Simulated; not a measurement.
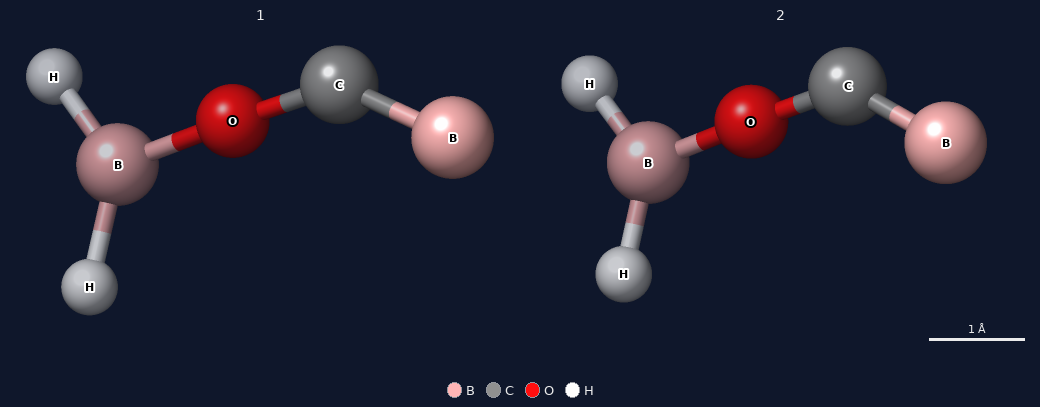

Two geometries of CH₂B₂O, drawn at one scale. One is the start of a relaxation, the other its converged end. The picture is a ball-and-stick view, seen at a tilt.

The calculation used an electronic-structure code, RKS PBE-D4/def2-SVP. Settings: force threshold 0.03 eV/Å; at most 250 steps.

**Which of the two is the end point?**

Structure 2 is the relaxed one. The atom that moves furthest after the best rigid fit is a B atom (0.35 Å). By element the largest moves are B 0.35 Å, H 0.22 Å, C 0.15 Å, O 0.02 Å. Some distances before and after: B–C 1.641 → 1.477 Å, B–O 1.508 → 1.355 Å, C–O 1.387 → 1.257 Å, B–H 1.333 → 1.213 Å. Bond angles that change, for instance: B–C–O 143.4° → 138.1°. After 5 geometry steps the energy has fallen by 31.6 kcal/mol. Largest force component: 3.3 eV/Å at the start, 0.02 eV/Å at the end.

The run behind this (6 atoms in its input) took 6.5 s (wall time) on 2 threads of Intel Xeon Platinum 8259CL. Command: `dft run in.yaml --threads 2 --pin off --events-out ev --progress --plain --max-ram 4352MiB`. The host was shared with other jobs. The program was a development build.
